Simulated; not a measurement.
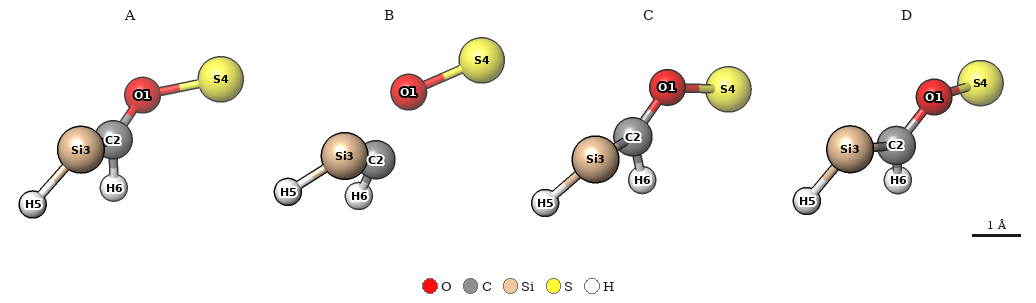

4 geometries from one relaxation of CH2OSSi, in shuffled order. A ball-and-stick model, seen from a free direction.



These are results of an electronic-structure code, RKS PBE-D4/def2-SVP, not measurements. Set-up: force threshold 0.03 eV/Å; at most 250 steps.

Question: Order the frames from highest to lowest energy.

Answer: B, A, C, D. They are steps 0, 3, 7, 14, at +184.2 kcal/mol, +24.4 kcal/mol, +4.71 kcal/mol relative to the last. The energy falls by 184.2 kcal/mol in 14 geometry steps. Largest force component: 27 eV/Å at the start, 0.017 eV/Å at the end. The largest move after the best rigid fit is that of S4, 0.75 Å. By element the largest moves are S 0.75 Å, O 0.64 Å, H 0.61 Å, Si 0.47 Å, C 0.32 Å. Near-neighbour distances that change, for instance: C2–S4 3.285 → 2.669 Å, C2–Si3 1.340 → 1.902 Å, O1–C2 1.808 → 1.308 Å, Si3–H5 1.420 → 1.548 Å. New bonds form, among them: O1–C2 (1.81 → 1.31 Å). Bond angles that change, for instance: C2–Si3–H5 111.5° → 89.8°, Si3–C2–H6 115.5° → 129.3°. The run took 26 s on 2 threads of Arm Neoverse V2, on a shared host.
